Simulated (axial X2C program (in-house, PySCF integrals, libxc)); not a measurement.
Run report: CfH, relativistic diatomic calculation

System: CfH, single determinant with Ω = 17/2.
Method: PBE0, two-component X2C with atomic mean-field Coulomb and Gaunt terms, Cf dyall-cv3z, H dyall-v3z (cores contracted) (axial X2C program (in-house, PySCF integrals, libxc)).

**Input**
```
{"zs": [98, 1], "q": 0, "bas": ["dyall-cv3z", "dyall-v3z"], "levels": ["PBE0", "HF", "BHandHLYP", "B97-3", "PBEsol"], "cc": true, "r0": 2.0, "thr": -2.0, "nmax": 140}
```

The line is the task of a batch: nuclear charges, charge, bases, the levels to run, a first guess of the distance and further settings. This report covers PBE0 with spin-orbit coupling. The log is that of the reference distance 2.065 Å, started from orbitals converged before.

Hardware: 2 threads of Arm Neoverse V2, 24 GiB of memory available, shared host.

The run was one of a batch that the task file lists, launched with:
```bash
python <driver script> task.json out
```

**The program's output**
```
two-component X2C + atomic mean field  PBE0
basis functions 230  fitting functions 1051  grid points 5070
iter        total energy     max residual
   1     -33017.183546650     2.48e-05
   2     -33017.183546663     1.72e-05
   3     -33017.183546667     1.31e-05
   4     -33017.183546671     9.05e-06
   5     -33017.183546673     3.28e-06
   6     -33017.183546673     1.10e-06
converged
one-electron -44724.94824949  Coulomb 12270.55195597  exact exchange -134.98608723  xc functional -414.58080548  nuclear repulsion 25.11349476  atomic mean-field constant -38.33385521
```

**The points of the curve**

```csv
R (Å),E (hartree),"dipole (D; origin at the first atom, positive when the second is positive)",highest filled (eV),lowest empty (eV)
1.796,−33017.172962,−2.42,−3.85,−1.73
1.879,−33017.178964,−2.62,−3.91,−1.79
1.941,−33017.181657,−2.77,−3.96,−1.83
2.003,−33017.183111,−2.92,−4.00,−1.88
2.065,−33017.183547,−3.08,−4.05,−1.93
2.137,−33017.183018,−3.27,−4.11,−1.98
2.210,−33017.181609,−3.45,−4.16,−2.04
2.303,−33017.178836,−3.68,−4.23,−2.11
2.416,−33017.174445,−3.94,−4.32,−2.20
2.581,−33017.167000,−4.25,−4.46,−2.31
2.808,−33017.156427,−4.45,−4.64,−2.43
3.098,−33017.144828,−4.20,−4.81,−2.52
```

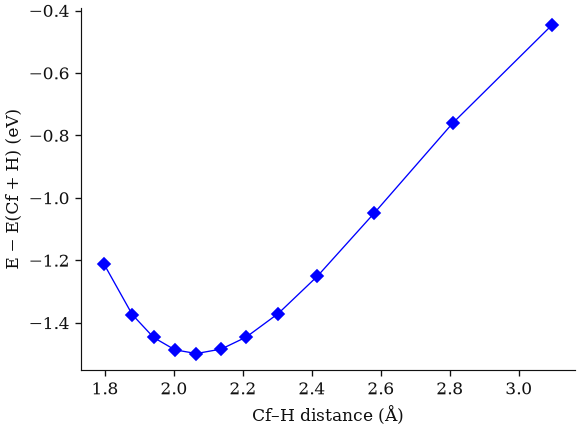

**Figure 1.** Energy at 12 bond lengths, for one set of occupations held fixed; the line joins the points. A polynomial of degree 6 through 9 points gives rₑ = 2.064 Å, ωₑ = 1262 cm⁻¹, ωₑxₑ = 21 cm⁻¹ and Bₑ = 3.941 cm⁻¹. The minimum lies 1.50 eV below Cf + H, each computed as one determinant at the same level.

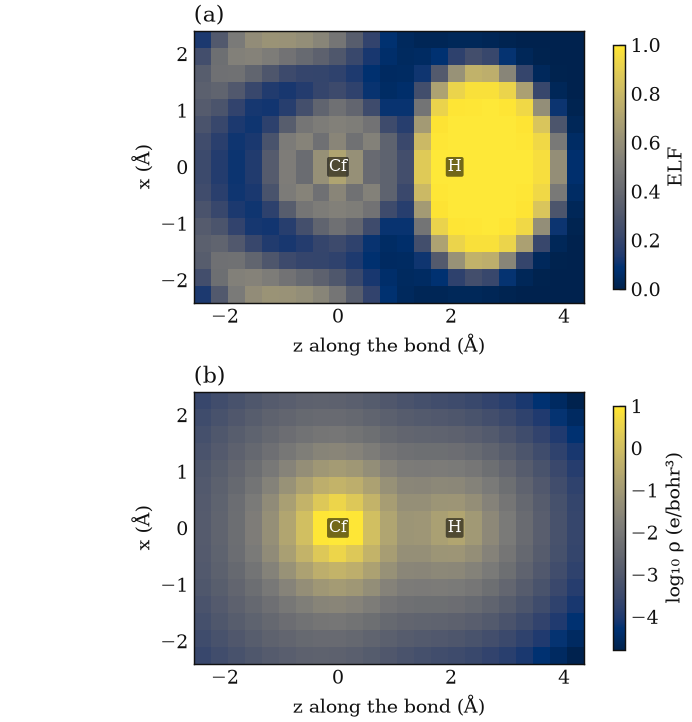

**Figure 2.** (a) electron localisation function; (b) electron density on a logarithmic scale, in a plane that holds the axis, at 2.06 Å, on points 0.3 Å apart (one half computed, the other mirrored); the structure near the nuclei is finer than these points.

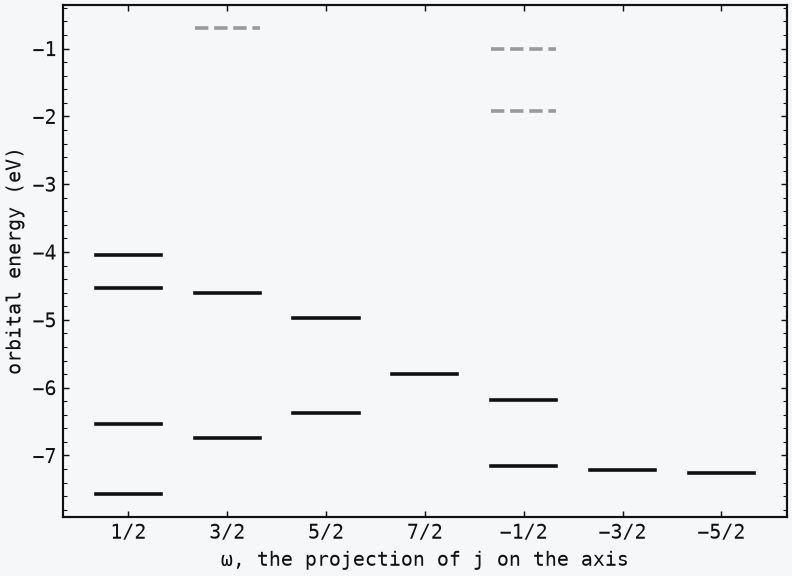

**Figure 3.** Orbital energies near the frontier at 2.06 Å, filled (solid) and empty (dashed). The highest filled spinor (1/2; 53 % Cf s, 20 % Cf d) lies at −4.05 eV, the lowest empty one (−1/2; 57 % Cf s, 24 % Cf p) at −1.93 eV.

**Summary**

- outcome: converged
- bond length rₑ: 2.064 Å
- ωₑ: 1262 cm⁻¹
- energy at the minimum: −33017.18355 hartree
- depth below the fragments: 1.50 eV
- wall time: 7.7 s (CPU time 15 s)
